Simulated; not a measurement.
**AlH$_{5}$O$_{3}$Si: density, localisation and related maps**

```yaml
atoms:
  - { symbol: Al, position_ang: [0.8744, 0.5361, -0.9254] }
  - { symbol: O, position_ang: [0.3260, 1.4072, -2.2658] }
  - { symbol: O, position_ang: [2.5500, 0.3809, -0.7683] }
  - { symbol: O, position_ang: [-0.1959, -0.1430, 0.1975] }
  - { symbol: Si, position_ang: [-1.2234, -0.7792, 1.3095] }
  - { symbol: H, position_ang: [-0.5927, 1.5735, -2.4762] }
  - { symbol: H, position_ang: [2.9961, -0.0826, -0.0597] }
  - { symbol: H, position_ang: [-2.4590, 0.0564, 1.4191] }
  - { symbol: H, position_ang: [-1.6213, -2.1661, 0.9178] }
  - { symbol: H, position_ang: [-0.5712, -0.8344, 2.6544] }
```

Geometry: PBE0-D4/def2-SVP.

All numbers below come from isolated molecule in a Gaussian basis; Kohn-Sham density functional theory, functional PBE0.

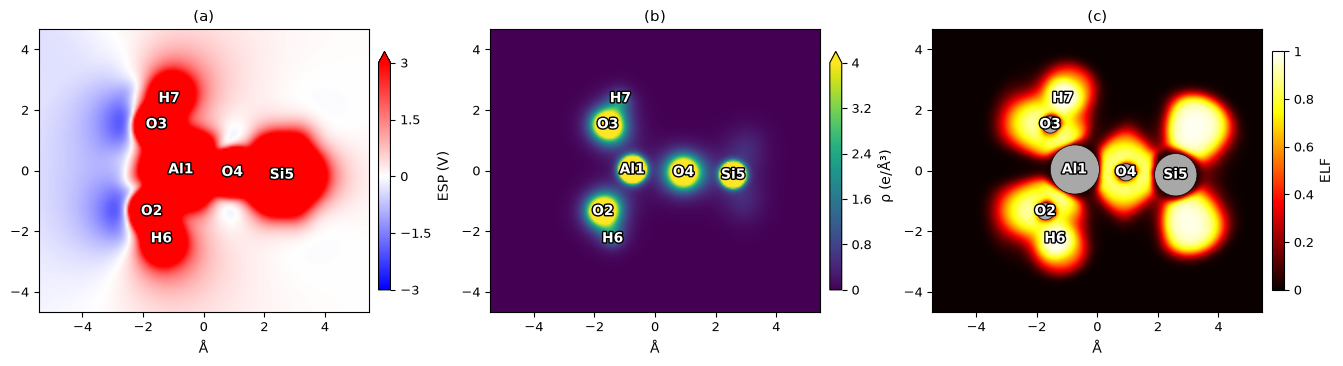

Figure 1. (a) electrostatic potential; (b) electron density; (c) electron localisation function on the plane of atoms Al1, O3 and H7. Grey discs cover the atomic cores in the ELF map.

Q: What do the fields say about this system?

A:
- Atoms in the plane: Al, O, Si and H.
- Si–O (1.64 Å): the density is about 1.1 e/Å³ at the midpoint; the ELF peaks at about 0.85 between the atoms: a shared but strongly polarised pair.
- Al–O (1.69 Å): ρ at the midpoint is about 0.93 e/Å³; the ELF peaks at about 0.85 in the valence shell of O, 0.6 Å from its nucleus, and is about 0.50 at the midpoint.
- O–H (0.96 Å): the density is about 3.7 e/Å³ at the midpoint; the ELF climbs to about 1 towards the hydrogen, as it does in any bond to H; an ordinary covalent bond to hydrogen.
- The ELF also peaks beside O2, O4 and O3, away from the bonds: lone-pair regions.
- In this plane, outside the dense part of the molecule, the potential is most negative (−1.9 V) near O2 and O3.

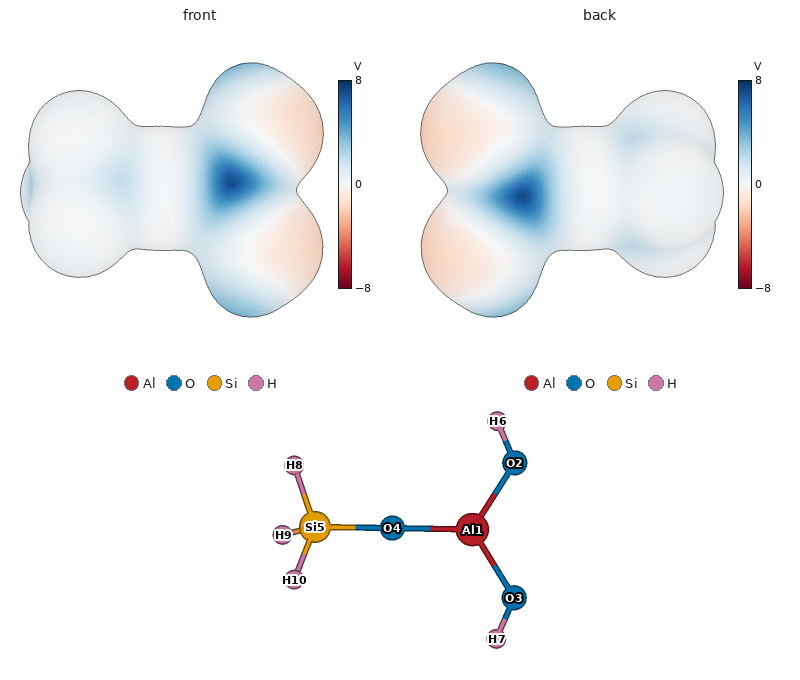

Figure 2. The electrostatic potential painted on the density surface at 0.004 e/bohr³, seen from the front and from behind; the colour scale runs from red (negative) to blue (positive). The bare structure is drawn below in the same view.

Q: Where is the surface potential most negative and most positive?

A: The most negative region (about −1.7 V) lies over O2 and O3, the most positive (about +6.6 V) over Al1.

Q: What dipole moment does the calculation give?

A: Its dipole moment is 1.52 D.

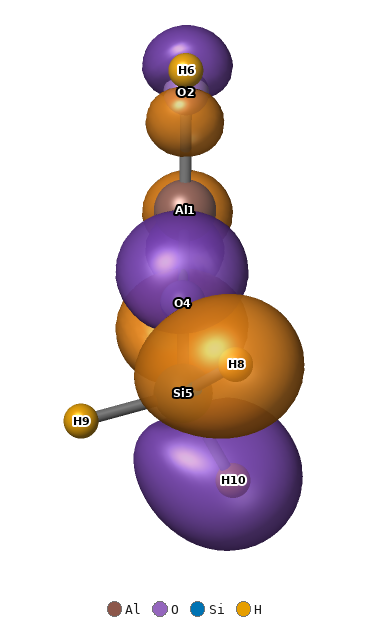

Figure 3. One frontier orbital at ±0.1 Å⁻³ᐟ² (orange and purple are the two phases), seen at an oblique angle.

Q: Which orbital is it: HOMO or LUMO?

A: The HOMO, at −8.73 eV. By Hirshfeld shares it lies mainly on O4 (about 35 %), Si5 (about 20 %), H8 (about 15 %) and H10 (about 15 %).

The run behind this (10 atoms in its input) needed 9.6 s of wall time on 2 threads of Arm Neoverse V1. Command: `dft run input.yaml --threads 2 --pin off --max-ram 5220MiB --events-out events.jsonl --progress --plain --runs-dir runs`. The host was shared, so the time is rough. The program was a development build.
